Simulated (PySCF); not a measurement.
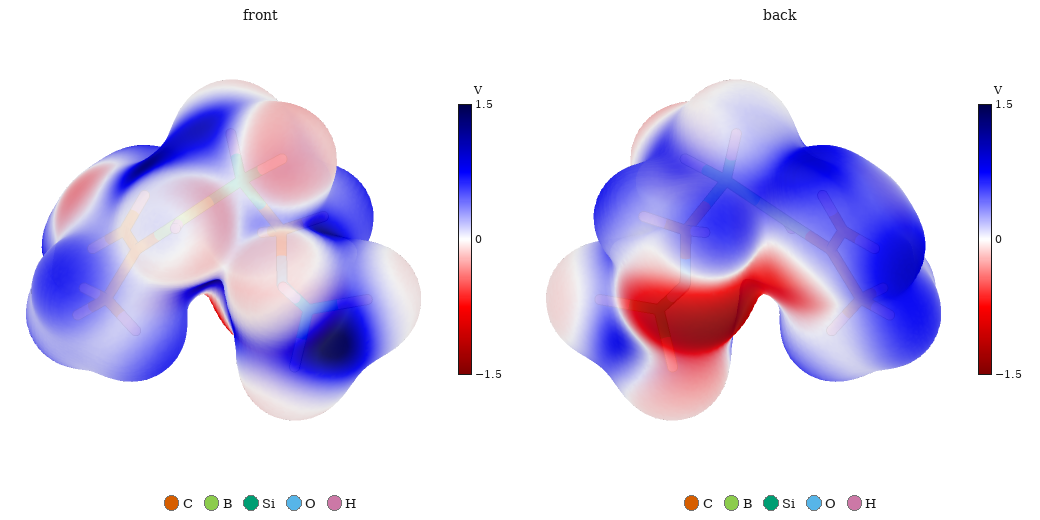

The picture shows: C4H13BOSi2. The molecular electrostatic potential painted on the density surface at 0.002 e/bohr³, seen from the front and from behind; red is negative and blue positive.

Geometry: GFN2-xTB.

All numbers below come from PBE0/pcSseg-1, SCF density, gas phase, non-relativistic in PySCF.

```xyz
21

C    -2.3083    1.0051   -0.1336
C    -1.7901   -0.2242   -0.0277
C    -2.2765   -1.3117   -0.9499
B    -0.7300   -0.5820    1.0474
Si    0.5150    0.7528    1.7584
C     1.5002    1.4545    0.2533
O     1.7609    0.4891   -0.7382
Si    2.6538   -0.8487   -0.6978
H    -1.9928    1.8108    0.5095
H    -3.0866    1.2446   -0.8442
H    -2.7270   -2.1185   -0.3732
H    -3.0087   -0.9381   -1.6633
H    -1.4340   -1.7310   -1.4986
H    -0.6564   -1.7101    1.3690
H    -0.0095    1.9744    2.4040
H     1.5464    0.2804    2.7057
H     2.4455    1.9016    0.5767
H     0.9218    2.2426   -0.2380
H     2.4898   -1.2760   -2.0795
H     2.1305   -1.8286    0.2647
H     4.0472   -0.5700   -0.3357
```

**Which sites attract a positive test charge, and which a negative one?**

A positive charge is drawn to the negative regions and a negative charge to the positive ones. The most negative region (about −1.4 V) lies over O7, the most positive (about +1.4 V) over Si8. O7 is a likely acceptor of a hydrogen bond.

**How polar is the molecule by this calculation?**

Its dipole moment is 1.12 D.

The PBE0/pcSseg-1 NMR shielding run behind this (21 atoms in its input) took 1.7 min on one thread of Arm Neoverse N1, with a peak memory of 1.1 GiB. The host was shared with other jobs.
